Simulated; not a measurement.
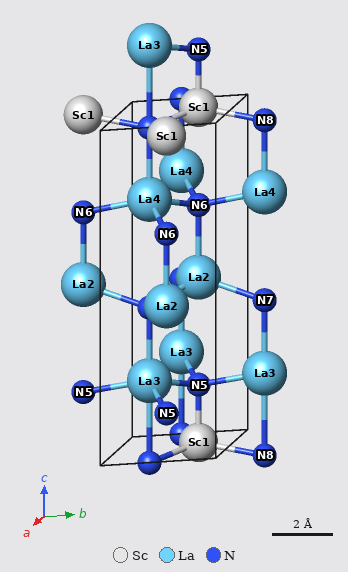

Starting structure of solid La3ScN4 (a generated structure, set up in P3m1). A ball-and-stick model of the cell of the calculation, seen slightly off an axis.

Theory: DFT, r2SCAN, plane waves, PAW.

Input file:
```yaml
crystal:
  lattice:
    - [4.0014015004, 0.0, 0.0]
    - [-2.0007007502, 3.4653153501, 0.0]
    - [0.0, 0.0, 11.6537729221]
  atoms:
    - { symbol: Sc, position: [0.3333333333, 0.6666666667, -0.0025038336] }
    - { symbol: La, position: [0.3333333333, 0.6666666667, 0.4908990858] }
    - { symbol: La, position: [0.6666666667, 0.3333333333, 0.2181721718] }
    - { symbol: La, position: [0.6666666667, 0.3333333333, 0.7589177069] }
    - { symbol: "N", position: [0.3333333333, 0.6666666667, 0.1700465769] }
    - { symbol: "N", position: [0.3333333333, 0.6666666667, 0.706069137] }
    - { symbol: "N", position: [0.6666666667, 0.3333333333, 0.4356942177] }
    - { symbol: "N", position: [0.6666666667, 0.3333333333, 0.9727049374] }
kpoints:
  mp_grid: { grid: [6, 6, 2] }
hamiltonian:
  xc: r2scan
scf:
  occupations: { method: fermi_dirac, width: 0.02 }
relax:
  f_tol: 0.005
  cell: {}
```

Run as
```bash
dft run input.yaml --threads 4 --pin off --max-ram 6451MiB --backend cpu --events-out ev --progress --plain --runs-dir out
```

### Where does the relaxation end?

The energy falls by 2.3 meV per cell of the calculation in 4 accepted moves (7 points after the start). Largest force component: 0.085 eV/Å at the start, 0.0048 eV/Å at the end. Pressure: −0.59 GPa at the start and 0.00 GPa at the end. The line search rejected the trial steps at points 1, 3 of the run. At 1 point the geometry stayed and the basis and grid were re-selected for the new cell (energy shift of 0.2 meV per cell of the calculation at most each time). The largest move relative to the cell is that of N7, 0.011 Å along +c. By element the largest moves are N 0.011 Å, La 0.007 Å, Sc 0.007 Å. The drawn cell changes as follows: a = b 4.001 → 4.002 Å (0.0 %), c 11.654 → 11.579 Å (−0.6 %); the volume changes by −0.6 %. Among the contacts that change: La3–N8 2.861 → 2.834 Å, Sc1–La3 3.457 → 3.446 Å, Sc1–N5 2.011 → 2.004 Å, La4–N8 2.491 → 2.485 Å. The space group stays P3m1 (No. 156). The run took 37 s on 4 threads of Arm Neoverse V2 (shared host), peak memory 0.81 GiB.

Step by step:

```json
{"step": "0", "E − E(0), meV/atom": "0.00", "largest force component, eV/Å": "0.0852", "pressure, GPa": "-0.59", "volume, Å³/atom": "20.199", "note": ""}
{"step": "1", "E − E(0), meV/atom": "0.04", "largest force component, eV/Å": "0.0589", "pressure, GPa": "0.72", "volume, Å³/atom": "19.939", "note": "rejected"}
{"step": "2", "E − E(0), meV/atom": "-0.29", "largest force component, eV/Å": "0.0482", "pressure, GPa": "-0.01", "volume, Å³/atom": "20.081", "note": ""}
{"step": "3", "E − E(0), meV/atom": "-0.04", "largest force component, eV/Å": "0.2008", "pressure, GPa": "0.05", "volume, Å³/atom": "20.089", "note": "rejected"}
{"step": "4", "E − E(0), meV/atom": "-0.31", "largest force component, eV/Å": "0.0081", "pressure, GPa": "0.03", "volume, Å³/atom": "20.075", "note": ""}
{"step": "5", "E − E(0), meV/atom": "-0.31", "largest force component, eV/Å": "0.0153", "pressure, GPa": "0.03", "volume, Å³/atom": "20.074", "note": ""}
{"step": "6", "E − E(0), meV/atom": "-0.32", "largest force component, eV/Å": "0.0048", "pressure, GPa": "0.00", "volume, Å³/atom": "20.076", "note": ""}
{"step": "7", "E − E(0), meV/atom": "-0.29", "largest force component, eV/Å": "0.0048", "pressure, GPa": "0.00", "volume, Å³/atom": "20.076", "note": "same geometry, new basis"}
```

The structure at the end:

```
Sc La N
1.0
     4.00209    0.00000    0.00000
    -2.00104    3.46591    0.00000
     0.00000    0.00000   11.57902
Sc La N
1 3 4
Direct
  0.33333 0.66667 0.99690
  0.33333 0.66667 0.49061
  0.66667 0.33333 0.21766
  0.66667 0.33333 0.75829
  0.33333 0.66667 0.16998
  0.33333 0.66667 0.70697
  0.66667 0.33333 0.43666
  0.66667 0.33333 0.97293
```
